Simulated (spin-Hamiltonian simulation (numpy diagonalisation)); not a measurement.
# Simulated EPR of a phosphorus-centred radical

This powder spectrum is simulated, not measured: a spin Hamiltonian for a phosphorus-centred radical with chosen parameters was diagonalised for many field directions at 9.5 GHz.

Parameters: spin S = 1/2; g = 2.0025, 2.0031 and 1.9976 along x, y and z; A⊥(³¹P) = 2402 MHz and A∥(³¹P) = 2899 MHz; four neighbouring B atoms with an isotropic coupling of 6.14 MHz and a dipolar one of 0.450 MHz to ¹¹B; line width 0.64 mT from peak to peak.

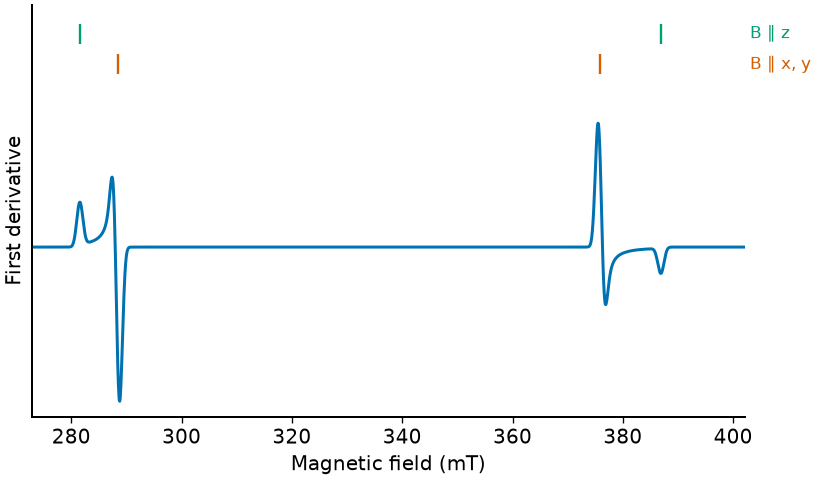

The marks above the curve show where single crystallites absorb with the field along the named axis, the nucleus included.

## Questions

1. Where do ³¹P atoms absorb, and why not evenly on both sides of 339 mT?

## Answers

1. At 281.5 and 386.9 mT for a field along z. The hyperfine coupling of 2.90 GHz isn't small beside the microwave quantum of 9.5 GHz, so electron and nuclear spin don't follow the field separately.
